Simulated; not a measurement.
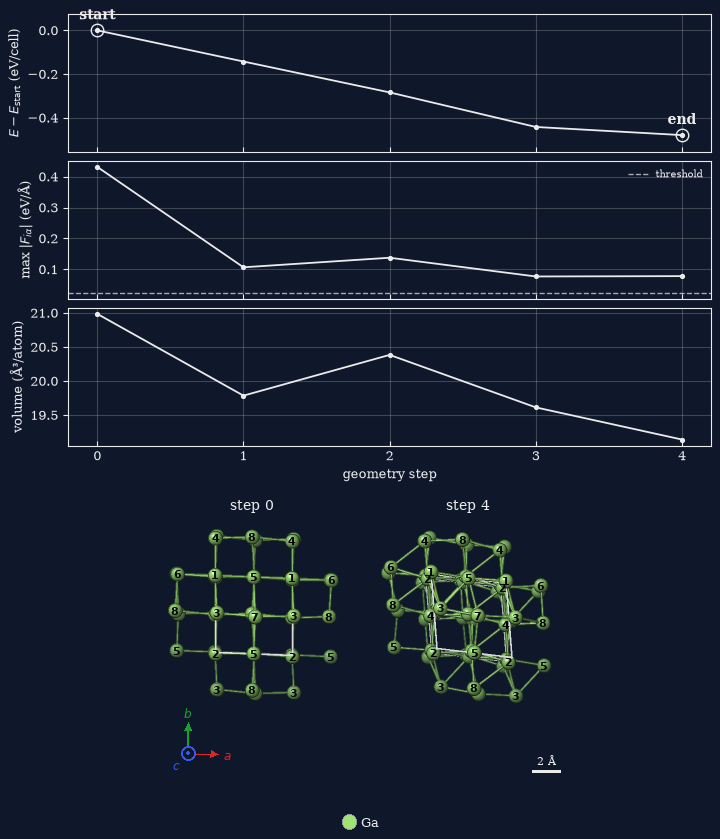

First and last geometry of a relaxation of crystalline Ga (a generated structure, set up in P1) (coarse preliminary run), with the history of the run. The picture is a ball-and-stick view of the cell of the calculation, seen along the c axis.

Theory: DFT PBE, scalar-relativistic, plane waves, PAW.

Input file:
```yaml
crystal:
  lattice:
    - [5.5213737341, -0.1122871054, -0.0926152821]
    - [-0.1122871054, 5.4992838309, 0.0976574289]
    - [-0.0933074504, 0.0983872801, 5.5347349303]
  atoms:
    - { symbol: Ga, position: [-0.0058854897, 0.0035644449, 0.2526348722] }
    - { symbol: Ga, position: [-0.001395173, -0.016709436, 0.7774753495] }
    - { symbol: Ga, position: [0.017578833, 0.5154989449, 0.2300938299] }
    - { symbol: Ga, position: [-0.0023832837, 0.4877912269, 0.7349583269] }
    - { symbol: Ga, position: [0.4952681547, 0.0021662353, 0.2288020396] }
    - { symbol: Ga, position: [0.5055351306, -0.0004428047, 0.7374991183] }
    - { symbol: Ga, position: [0.5159743202, 0.4839464416, 0.2765093261] }
    - { symbol: Ga, position: [0.475307508, 0.5241849472, 0.7620271374] }
basis:
  ecutwfc: 420
kpoints:
  mp_grid: { grid: [4, 4, 4] }
hamiltonian:
  xc: pbe
scf:
  occupations: { method: gaussian, width: 0.2 }
  lower_state_search: "off"
output:
  forces: true
  stress: true
  eigenvalues: true
relax:
  adjacent_minimum: "off"
  f_tol: 0.025
  max_steps: 60
  cell: { stress_tol: 0.25 }
```

Command:
```bash
dft run input.yaml --threads 1 --pin off --max-ram 2560MiB --backend cpu --events-out ev --progress --plain --runs-dir out
```

### What do the curves and the structures tell?

The run was cut off at its time limit before the relaxation converged, so the last structure is only a point on the way. The atom that moves furthest relative to the cell is Ga3 (0.34 Å along [3 1 −2]). The volume changes by −8.8 %, with a 5.523 → 5.421 Å (−1.9 %), b 5.501 → 5.378 Å (−2.2 %), c 5.536 → 5.444 Å (−1.7 %), α 87.9° → 82.3°, β 91.9° → 84.5°, γ 92.4° → 101.1°. Among the contacts that change: Ga3–Ga8 3.679 → 2.912 Å, Ga3–Ga5 3.681 → 2.981 Å, Ga4–Ga6 3.742 → 3.089 Å, Ga2–Ga8 3.760 → 3.128 Å. Among the angles between lasting bonds that change: Ga3–Ga4–Ga8 86.1° → 62.8°, Ga1–Ga3–Ga1 172.4° → 150.7°, Ga4–Ga8–Ga7 95.8° → 116.7°. The space group stays P1 (No. 1). After 4 geometry steps the energy has fallen by 0.479 eV per cell of the calculation. The largest force component goes from 0.43 to 0.078 eV/Å. Pressure: −1.34 GPa at the start and 0.98 GPa at the end. Cost: 9.3 min on 1 thread of Arm Neoverse N1 (shared host), peak memory 0.59 GiB.
